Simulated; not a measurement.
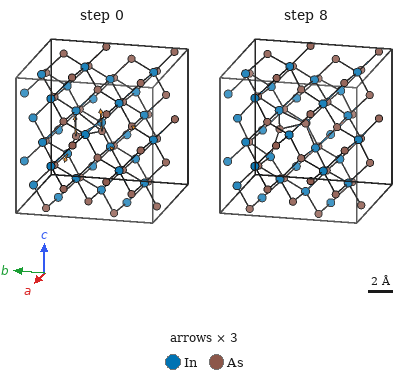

The structure of a defect cell of composition In32As33 (cell charge −1) before (left) and after (right) a relaxation, at one scale. The orange arrows give the displacements, 3 times their true length.

A ball-and-stick model of the cell of the calculation (origin shifted), seen from a free direction.

Method: DFT, PBEsol, PAW, plane waves. Settings: plane-wave cutoff 420 eV; k-point mesh 1 × 1 × 1; mesh shifted by (0.25, 0.25, 0.25); no spin polarisation; atoms relaxed in a fixed cell; force threshold 0.03 eV/Å; at most 80 steps.

**What changed between the two?**

The largest move is that of an As atom, 0.70 Å along +c. Largest moves by element: As 0.70 Å, In 0.29 Å. The lattice vectors keep their values. Some distances before and after: As–In 1.679 → 2.522 Å, As–In 1.752 → 2.559 Å, As–As 2.980 → 3.283 Å, As–In 2.957 → 2.691 Å. Bond angles that change, for instance: In–As–In 94.1° → 112.1°, In–As–In 93.8° → 109.4°, In–As–In 131.9° → 117.4°. The energy falls by 19.880 eV per cell of the calculation in 8 geometry steps. The largest force component goes from 40 to 0.025 eV/Å. The run took 8.5 s on 1 × NVIDIA GB200 with 8 threads of Arm Neoverse-V2, peak memory 2.2 GiB.

Limits of the set-up: the cell is charged, on a uniform background, and energies carry no finite-size correction.
